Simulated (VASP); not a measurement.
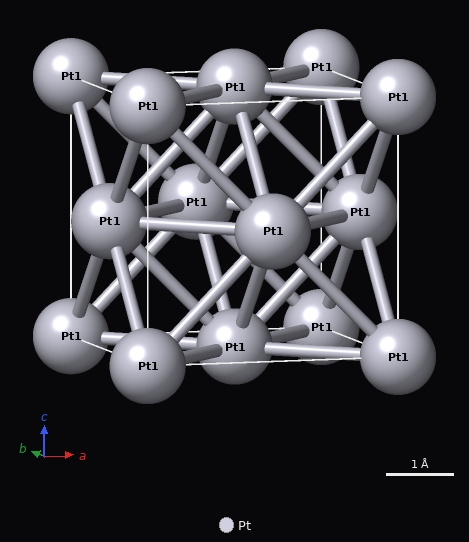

**Figure 1.** The structure as given in the input (ball-and-stick view of the cell 4 times as large as that of the calculation, set on its symmetry axes, seen slightly off an axis; atoms are numbered from 1 in the order of the input). Near neighbours in the crystal (not all of them lie inside the picture): Pt has 12 Pt at 2.78 Å.

Potential calculation, with input and output: Pt

System: Pt (Fm-3m, 1 atom in the cell).
Method: Kohn-Sham DFT of a periodic cell, r2SCAN with rVV10, VASP PAW PBE potentials, recommended, no spin polarisation (VASP 6.6.1).

The structure was built on a prototype by a generator; it need not be a known phase. It belongs to a series of runs on one base structure; here: ladder = r2scan-rvv10.

INCAR
```
SYSTEM = Pt
PREC = Accurate
ENCUT = 520
EDIFF = 1E-6
ISMEAR = 1
SIGMA = 0.1
LREAL = .False.
LASPH = .True.
NELM = 60
ALGO = Normal
ISIF = 2
LWAVE = .False.
LCHARG = .True.
METAGGA = R2SCAN
LMIXTAU = .True.
LUSE_VDW = .True.
IVDW_NL = 2
BPARAM = 11.95
CPARAM = 0.0093
LVHAR = .True.
```

KPOINTS
```
regular mesh
0
Gamma
  18 18 18
  0 0 0
```

POSCAR
```
Pt                                      
1.0
    0.0000000000      1.9672213264      1.9672213264
    1.9672213264      0.0000000000      1.9672213264
    1.9672213264      1.9672213264      0.0000000000
  Pt            
     1
Direct
     0.0000000000000000    0.0000000000000000    0.0000000000000000
```

Launch command:
```bash
cat potpaw_PBE.64/Pt/POTCAR > POTCAR
mpirun -np 1 vasp_std > vasp.out
```

OSZICAR
```
N       E                     dE             d eps       ncg     rms          rms(c)
DAV:   1    -0.790658836979E+01   -0.79066E+01   -0.56567E+03  3542   0.107E+03
DAV:   2    -0.541392117004E+02   -0.46233E+02   -0.44716E+02  3687   0.196E+02
DAV:   3    -0.546439882764E+02   -0.50478E+00   -0.49974E+00  4105   0.208E+01
DAV:   4    -0.546458624361E+02   -0.18742E-02   -0.18732E-02  4057   0.134E+00
DAV:   5    -0.546458772553E+02   -0.14819E-04   -0.14819E-04  4024   0.106E-01    0.131E+01
DAV:   6    -0.509033495874E+02    0.37425E+01   -0.37445E+00  3611   0.167E+01    0.622E+00
DAV:   7    -0.512230941242E+02   -0.31974E+00   -0.58557E-01  3520   0.440E+00    0.443E+00
DAV:   8    -0.513140390535E+02   -0.90945E-01   -0.29461E-01  3602   0.359E+00    0.812E-01
DAV:   9    -0.513410781319E+02   -0.27039E-01   -0.34755E-02  3629   0.135E+00    0.195E-01
DAV:  10    -0.513439513961E+02   -0.28733E-02   -0.46881E-03  3679   0.504E-01    0.603E-02
DAV:  11    -0.513435793389E+02    0.37206E-03   -0.31899E-04  3675   0.154E-01    0.971E-02
DAV:  12    -0.513442858201E+02   -0.70648E-03   -0.43481E-04  3580   0.132E-01    0.650E-03
DAV:  13    -0.513442902974E+02   -0.44773E-05   -0.26052E-05  3609   0.406E-02    0.877E-03
DAV:  14    -0.513442901101E+02    0.18739E-06   -0.11542E-06  2631   0.986E-03
   1 F= -.51344290E+02 E0= -.51344083E+02  d E =-.621874E-03
```

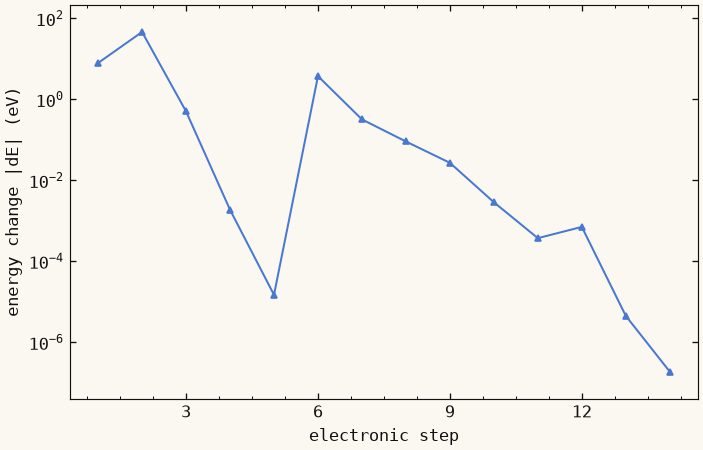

**Figure 2.** Convergence of the self-consistent field: energy change |dE| against the electronic step. It takes 14 electronic steps. The density is held fixed in the first few steps, and dE rises again when its update begins.

Parts of OUTCAR
```
SYSTEM = Pt
   PREC = Accurate
   ENCUT = 520
   EDIFF = 1E-6
   ISMEAR = 1
   LREAL = .False.
   LASPH = .True.
   NELM = 60
   ISIF = 2
   METAGGA = R2SCAN
   IVDW_NL = 2
   BPARAM = 11.95

 ion  position               nearest neighbor table
   1  0.000  0.000  0.000-

  LATTYP: Found a face centered cubic cell.
 ALAT       =     3.9344426528

  Lattice vectors:

 A1 = (   0.0000000000,   1.9672213264,   1.9672213264)
 A2 = (   1.9672213264,   0.0000000000,   1.9672213264)
 A3 = (   1.9672213264,   1.9672213264,   0.0000000000)

Analysis of symmetry for initial positions (statically):
=====================================================================
 Subroutine PRICEL returns:
 Original cell was already a primitive cell.

 Routine SETGRP: Setting up the symmetry group for a
 face centered cubic supercell.

 Subroutine GETGRP returns: Found 48 space group operations
 (whereof 48 operations were pure point group operations)
 out of a pool of 48 trial point group operations.

The static configuration has the point symmetry O_h .

Analysis of symmetry for dynamics (positions and initial velocities):
=====================================================================
 Subroutine PRICEL returns:
 Original cell was already a primitive cell.

 Routine SETGRP: Setting up the symmetry group for a
 face centered cubic supercell.

 Subroutine GETGRP returns: Found 48 space group operations
 (whereof 48 operations were pure point group operations)
 out of a pool of 48 trial point group operations.

The dynamic configuration has the point symmetry O_h .

 Subroutine INISYM returns: Found 48 space group operations
 (whereof 48 operations are pure point group operations),
 and found     1 'primitive' translations

----------------------------------------------------------------------------------------

                                     Primitive cell

  volume of cell :      15.2261

  direct lattice vectors                    reciprocal lattice vectors
     0.000000000  1.967221326  1.967221326    -0.254165606  0.254165606  0.254165606
     1.967221326  0.000000000  1.967221326     0.254165606 -0.254165606  0.254165606
     1.967221326  1.967221326  0.000000000     0.254165606  0.254165606 -0.254165606

  length of vectors
     2.782071080  2.782071080  2.782071080     0.440227743  0.440227743  0.440227743

  position of ions in fractional coordinates (direct lattice)
     0.000000000  0.000000000  0.000000000

  ion indices of the primitive-cell ions
   primitive index   ion index
                 1           1

----------------------------------------------------------------------------------------

 KPOINTS: regular mesh

Automatic generation of k-mesh.
 Grid dimensions read from file:
 generate k-points for:   18   18   18

 Generating k-lattice:

  Cartesian coordinates                     Fractional coordinates (reciprocal lattice)
    -0.014120311  0.014120311  0.014120311     0.055555556  0.000000000  0.000000000
     0.014120311 -0.014120311  0.014120311     0.000000000  0.055555556  0.000000000
     0.014120311  0.014120311 -0.014120311     0.000000000  0.000000000  0.055555556

  Length of vectors
     0.024457097  0.024457097  0.024457097

  Shift w.r.t. Gamma in fractional coordinates (k-lattice)
     0.000000000  0.000000000  0.000000000

 Subroutine IBZKPT returns following result:
 ===========================================

 Found    195 irreducible k-points:

 Following reciprocal coordinates:
            Coordinates               Weight
  0.000000  0.000000  0.000000      1.000000
  0.055556  0.000000  0.000000      8.000000
  0.111111  0.000000  0.000000      8.000000
  0.166667  0.000000  0.000000      8.000000
  0.222222  0.000000  0.000000      8.000000
  0.277778  0.000000  0.000000      8.000000
  0.333333  0.000000  0.000000      8.000000
  0.388889  0.000000  0.000000      8.000000
  0.444444  0.000000  0.000000      8.000000
  0.500000  0.000000  0.000000      4.000000
  0.055556  0.055556  0.000000      6.000000
  0.111111  0.055556  0.000000     24.000000
  0.166667  0.055556  0.000000     24.000000
  0.222222  0.055556  0.000000     24.000000
  0.277778  0.055556  0.000000     24.000000
  0.333333  0.055556  0.000000     24.000000
  0.388889  0.055556  0.000000     24.000000
  0.444444  0.055556  0.000000     24.000000
  0.500000  0.055556  0.000000     24.000000
 -0.444444  0.055556  0.000000     24.000000
 -0.388889  0.055556  0.000000     24.000000
 -0.333333  0.055556  0.000000     24.000000
 -0.277778  0.055556  0.000000     24.000000
 -0.222222  0.055556  0.000000     24.000000
 [... further k-points ...]
   k-points           NKPTS =    195   k-points in BZ     NKDIM =    195   number of bands    NBANDS=      9
   number of dos      NEDOS =    301   number of ions     NIONS =      1
   total plane-waves  NPLWV =  13824
   dimension x,y,z NGX =    24 NGY =   24 NGZ =   24
   dimension x,y,z NGXF=    48 NGYF=   48 NGZF=   48
   ions per type =               1
   NGX,Y,Z   is equivalent  to a cutoff of  14.34, 14.34, 14.34 a.u.
   NGXF,Y,Z  is equivalent  to a cutoff of  28.68, 28.68, 28.68 a.u.
 SYSTEM =  Pt
   PREC   = accura    normal or accurate (medium, high low for compatibility)
   ISTART =      0    job   : 0-new  1-cont  2-samecut
   ICHARG =      2    charge: 1-file 2-atom 10-const
   ISPIN  =      1    spin polarized calculation?
   LNONCOLLINEAR =      F non collinear calculations
   LSORBIT =      F    spin-orbit coupling
   LASPH  =      T    aspherical Exc in radial PAW
   ENCUT  =  520.0 eV  38.22 Ry    6.18 a.u.   5.17  5.17  5.17*2*pi/ulx,y,z
   NELM   =     60;   NELMIN=  2; NELMDL= -5     # of ELM steps
   EDIFF  = 0.1E-05   stopping-criterion for ELM
   LREAL  =      F    real-space projection
   EDIFFG = 0.1E-04   stopping-criterion for IOM
   NSW    =      0    number of steps for IOM
   IBRION =     -1    ionic relax: 0-MD 1-quasi-New 2-CG
   NFREE  =      0    steps in history (QN), initial steepest desc. (CG)
   ISIF   =      2    stress and relaxation
   ISYM   =      2    0-nonsym 1-usesym 2-fastsym
   POTIM  = 0.5000    time-step for ionic-motion
   TEBEG  =    0.0;   TEEND  =   0.0 temperature during run
   PSTRESS=    0.0 pullay stress
   NELECT =      10.0000    total number of electrons
   NUPDOWN=      -1.0000    fix difference up-down
   EMIN   =  10.00;   EMAX   =-10.00  energy-range for DOS
   EFERMI =   0.00;   METHOD = LEGACY
   ISMEAR =     1;   SIGMA  =   0.10  broadening in eV -4-tet -1-fermi 0-gaus
   EFERMI_NEDOS =   21; number of points for ismear=-14 and -15
   IALGO  =     38    algorithm
   IMIX   =      4    mixing-type and parameters
     AMIX     =   0.40;   BMIX     =  1.00
     AMIX_MAG =   1.60;   BMIX_MAG =  1.00
  volume/ion in A,a.u.               =      15.23       102.75
  Fermi-wavevector in a.u.,A,eV,Ry     =   1.423022  2.689122 27.551683  2.024992
  Thomas-Fermi vector in A             =   2.543664
   LORBIT       =      0    0 simple, 1 ext, 2 COOP (PROOUT), +10 PAW based schemes
   METAGGA = R2SCAN    functional components
   LHFCALC =     F    Hartree Fock is set to
   AEXX    =    0.0000 exact exchange contribution
   IVDW_NL    =     2    kernel type
   BPARAM     =11.9500
   IVDW    =     0    specifies the selected vdW correction
   LEPSILON=     F    determine dielectric tensor
   LRPA    =     F    only Hartree local field effects (RPA)
 non-spin polarized calculation
 Methfessel and Paxton  Order N= 1 SIGMA  =   0.10
  energy-cutoff  :      520.00
  volume of cell :       15.23
 maximum number of plane-waves:       424
 NGX is ok and might be reduce to    24
   NGX = 11   NGY = 11   NGZ = 11

 number of electron      10.0000000 magnetization

 Free energy of the ion-electron system (eV)
  ---------------------------------------------------
  ext. energy  EPLUGINS =         0.00000000
  ---------------------------------------------------
  free energy    TOTEN  =       -51.34429011 eV

  energy without entropy =      -51.34366824  energy(sigma->0) =      -51.34408282

 E-fermi :  10.8330     XC(G=0): -14.5920     alpha+bet :-16.4557

 val. band max:       10.8310696001   @ k =  -0.2778   0.3889   0.1667
 cond. band min:      10.8435006157   @ k =  -0.3889   0.3889   0.1667
 fundamental gap:      0.0124310156
 Fermi energy:        10.8329905051

 k-point     1 :       0.0000    0.0000    0.0000
  band No.  band energies     occupation
      1       0.4190      2.00000
      2       6.9687      2.00000
      3       6.9687      2.00000
      4       6.9687      2.00000
      5       9.1031      2.00000
      6       9.1031      2.00000
      7      26.3139      0.00000
      8      31.4264      0.00000
      9      31.4264      0.00000

 k-point     2 :       0.0556    0.0000    0.0000
  band No.  band energies     occupation
      1       0.5475      2.00000
      2       6.9116      2.00000
      3       7.0199      2.00000
      4       7.0199      2.00000
      5       9.0750      2.00000
      6       9.0750      2.00000
      7      26.5109      0.00000
      8      30.7558      0.00000
      9      31.6197      0.00000

 k-point     3 :       0.1111    0.0000    0.0000
  band No.  band energies     occupation
      1       0.9215      2.00000
      2       6.7653      2.00000
      3       7.1534      2.00000
      4       7.1534      2.00000
      5       9.0158      2.00000
      6       9.0158      2.00000
      7      27.0445      0.00000
      8      29.3189      0.00000
      9      32.1810      0.00000

 k-point     4 :       0.1667    0.0000    0.0000
  band No.  band energies     occupation
      1       1.4990      2.00000
      2       6.6039      2.00000
      3       7.3008      2.00000
      4       7.3008      2.00000
      5       9.0056      2.00000
      6       9.0056      2.00000
      7      27.5447      0.00000
      8      27.8158      0.00000
      9      33.0490      0.00000

 k-point     5 :       0.2222    0.0000    0.0000
  band No.  band energies     occupation
      1       2.1866      2.00000
      2       6.5559      2.00000
      3       7.3575      2.00000
      4       7.3575      2.00000
      5       9.1576      2.00000
      6       9.1576      2.00000
      7      25.8031      0.00000
      8      28.1278      0.00000
      9      34.0596      0.00000

 [... the levels of 18 k-points are left out ...]

 k-point    24 :      -0.2222    0.0556    0.0000
  band No.  band energies     occupation
      1       2.5215      2.00000
      2       6.4808      2.00000
      3       7.3569      2.00000
      4       7.4242      2.00000
      5       8.9325      2.00000
      6       9.6277      2.00000
      7      25.2315      0.00000
      8      28.2261      0.00000
      9      32.7880      0.00000

 [... further k-points ...]

------------------------ aborting loop because EDIFF is reached ----------------------------------------

  FORCE on cell =-STRESS in cart. coord.  units (eV):
  Direction    XX          YY          ZZ          XY          YZ          ZX
  --------------------------------------------------------------------------------------
  -------------------------------------------------------------------------------------
  Total       -0.0042568     -0.0042568     -0.0042568     -0.0000000      0.0000000      0.0000000
  in kB       -0.4479233     -0.4479233     -0.4479233     -0.0000000      0.0000000      0.0000000
  external PRESSURE =      -0.4479233 kB  Pullay stress =       0.0000000 kB

 VOLUME and BASIS-vectors are now :
 -----------------------------------------------------------------------------
  energy-cutoff  :      520.00
  volume of cell :       15.23
      direct lattice vectors                 reciprocal lattice vectors
     0.000000000  1.967221326  1.967221326    -0.254165606  0.254165606  0.254165606
     1.967221326  0.000000000  1.967221326     0.254165606 -0.254165606  0.254165606
     1.967221326  1.967221326  0.000000000     0.254165606  0.254165606 -0.254165606

 POSITION                                       TOTAL-FORCE (eV/Angst)
 -----------------------------------------------------------------------------------
      0.00000      0.00000      0.00000        -0.000000     -0.000000     -0.000000
 -----------------------------------------------------------------------------------
    total drift:                               -0.000000      0.000000     -0.000000

  FREE ENERGIE OF THE ION-ELECTRON SYSTEM (eV)
  ---------------------------------------------------
  free  energy   TOTEN  =       -51.3442901101 eV

  energy  without entropy=      -51.3436682363  energy(sigma->0) =      -51.34408282
```

CONTCAR
```
Pt
   1.00000000000000
     0.0000000000000000    1.9672213264000000    1.9672213264000000
     1.9672213264000000    0.0000000000000000    1.9672213264000000
     1.9672213264000000    1.9672213264000000    0.0000000000000000
  Pt
     1
Direct
     0.0000000000000000    0.0000000000000000    0.0000000000000000

  0.00000000E+00  0.00000000E+00  0.00000000E+00
```

Key numbers

- outcome: converged
- space group (tolerance 0.01 Å): Fm-3m (225)
- electrons treated: 10
- free energy: −51.3443 eV
- Fermi energy of the self-consistent step: 10.833 eV
- gap on the k-point mesh: none (metallic)
- pressure: −0.04 GPa
- largest force (length of the vector): under 0.001 eV/Å
- hardware: 1 thread of Intel Xeon @ 2.90GHz (Ice Lake), 64 GiB of memory available, shared host
- wall time: 76 s
- peak memory: 0.24 GiB

Notes

Spin–orbit coupling is left out, which matters for Pt.
